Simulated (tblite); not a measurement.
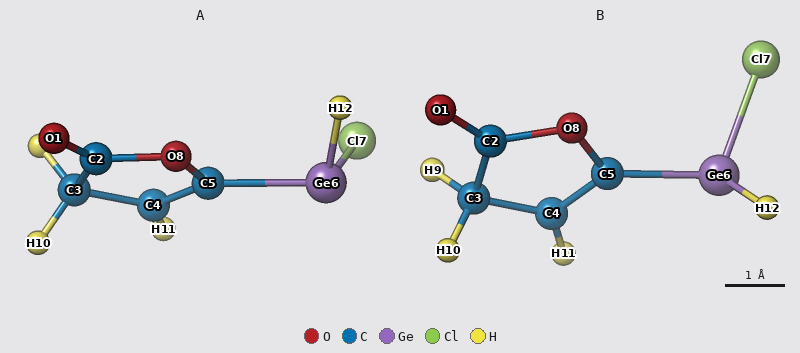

Two geometries of C₄H₄ClGeO₂ (multiplicity 2), drawn at one scale. One is the start of a relaxation, the other its converged end. A ball-and-stick model, seen from a free direction.

All numbers below come from tblite 0.8.0, GFN2-xTB geometry optimisation, gas phase. 

### Which one is relaxed?

Structure A is the relaxed one. The atom that moves furthest after the best rigid fit is H12 (1.78 Å). Largest moves by element: H 1.78 Å, Cl 1.59 Å, O 0.62 Å, Ge 0.59 Å, C 0.38 Å. Some distances before and after: O1–C2 1.272 → 1.194 Å, C5–Ge6 1.932 → 2.004 Å, C2–C3 1.470 → 1.519 Å, C2–O8 1.401 → 1.360 Å. Among the angles between lasting bonds that change: Ge6–C5–O8 124.7° → 110.6°, C5–Ge6–H12 111.9° → 100.5°, C4–C5–Ge6 126.3° → 137.1°. Among other motions, torsion angles change about C5–Ge6 by about 85°. After 113 geometry steps the energy has fallen by 71.2 kJ/mol. Cost: 0.67 s on 1 thread of Arm Neoverse V2 (shared host).
